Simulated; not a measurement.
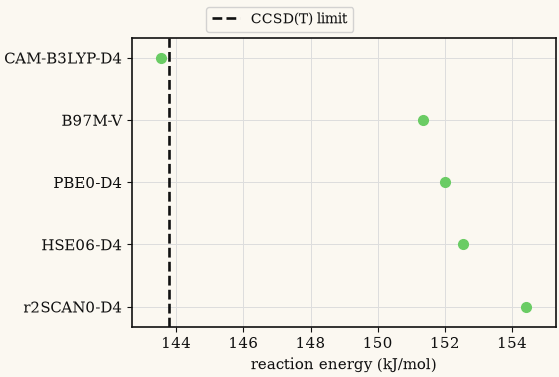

Electronic reaction energy of NaHS ([Na][SH]) + NH₃ (N) → NaNH₂ ([NH2][Na]) + H₂S (S) (SMILES in brackets) at several levels (functionals in def2-TZVPP unless a basis is named), isolated molecules at PBE0-D4 triple-zeta geometries, minima by their frequencies, no zero-point or thermal terms. The line is frozen-core CCSD(T) at the basis limit (MP2 extrapolated from triple and quadruple zeta, plus CCSD(T) less MP2 in a smaller set).

What do zero-point energy and temperature add?

Answer. Zero-point change −13.7 kJ/mol; at 298.15 K and 1 bar the CCSD(T) limit plus thermal terms gives an enthalpy of reaction of 131.7 and a free energy of 126.9 kJ/mol (harmonic PBE0-D4 modes, ideal gas).

Which level comes closest to the line (CCSD(T) limit), and which misses most?

Answer. Closest CAM-B3LYP-D4 (143.6 kJ/mol), against 143.8 kJ/mol; farthest r2SCAN0-D4 (154.4 kJ/mol).

Known limits of this run: outer-core shells are correlated without core-valence functions, which makes the correlated values less sure.
